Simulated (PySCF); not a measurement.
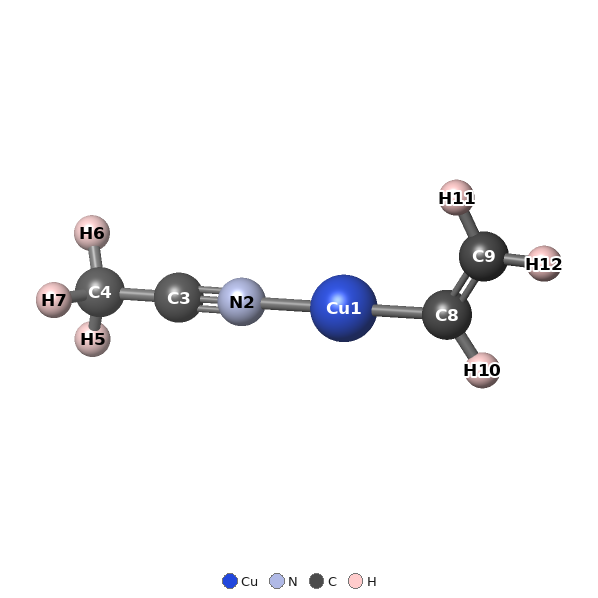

Charge 0, singlet. Computed geometry: PBE0-D3(BJ)/def2-SVP optimisation. No frequency run is at hand to confirm it as a minimum. Level of theory: delta-SCF UKS SCAN, pcX-2 on the ionised atom (unc-x2c-TZVPall on a metal), pcseg-1 elsewhere, spin-free X2C (PySCF 2.14.0).

Give the core-electron binding energies (to vacuum; p and d levels without spin–orbit splitting) of Cu1 2p, N2 1s, C3 1s, C4 1s, C8 1s, C9 1s.

```
atom  level  binding energy (eV)
 Cu1     2p                944.1
  N2     1s                406.1
  C3     1s                292.6
  C4     1s                293.2
  C8     1s                288.2
  C9     1s                288.6
```

Run time: the PySCF run behind this (12 atoms in its input) took 63 s on one thread of Arm Neoverse V1, with a peak memory of 0.7 GiB. The host was shared with other jobs, which can slow a run.
